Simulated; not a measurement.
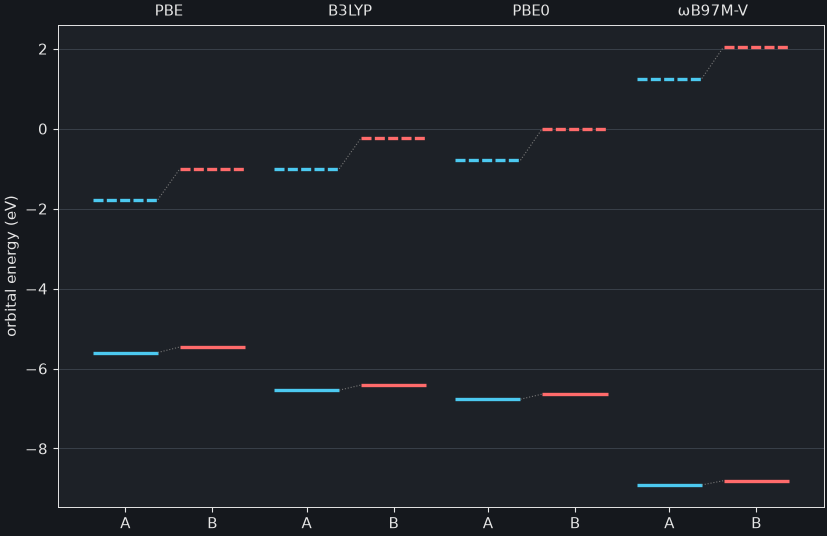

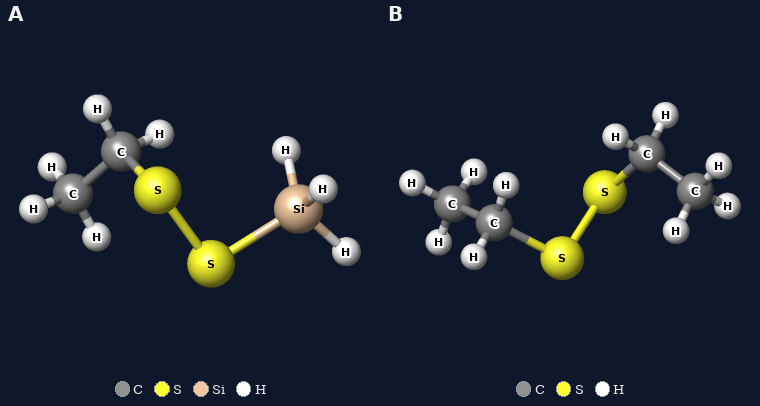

One change: A, C₂H₈S₂Si (SMILES CCSS[SiH3]), becomes B, C₄H₁₀S₂ (SMILES CCSSCC). SiH₃ on S is replaced by C₂H₅. HOMO (solid) and LUMO (dashed) computed in def2-TZVPP at PBE0-D4/def2-TZVP geometries, both minima by their frequencies, gas phase. Empty levels above zero depend strongly on the basis.

Q: What does the change do to HOMO and LUMO?

A: PBE: the HOMO rises by 0.14 eV, the LUMO rises by 0.76 eV, and the separation goes from 3.82 to 4.45 eV. B3LYP: the HOMO rises by 0.13 eV, the LUMO rises by 0.77 eV, and the separation goes from 5.54 to 6.17 eV. PBE0: the HOMO rises by 0.13 eV, the LUMO rises by 0.79 eV, and the separation goes from 5.98 to 6.64 eV. ωB97M-V: the HOMO rises by 0.11 eV, the LUMO rises by 0.79 eV, and the separation goes from 10.17 to 10.85 eV.

Q: Do the functionals agree on the effect?

A: They agree on the direction for both levels; the HOMO shift lies between 0.11 and 0.14 eV and the LUMO shift between 0.76 and 0.79 eV, while the separations themselves differ by up to 6.4 eV between functionals.

Caveats: one conformer of each flexible molecule.
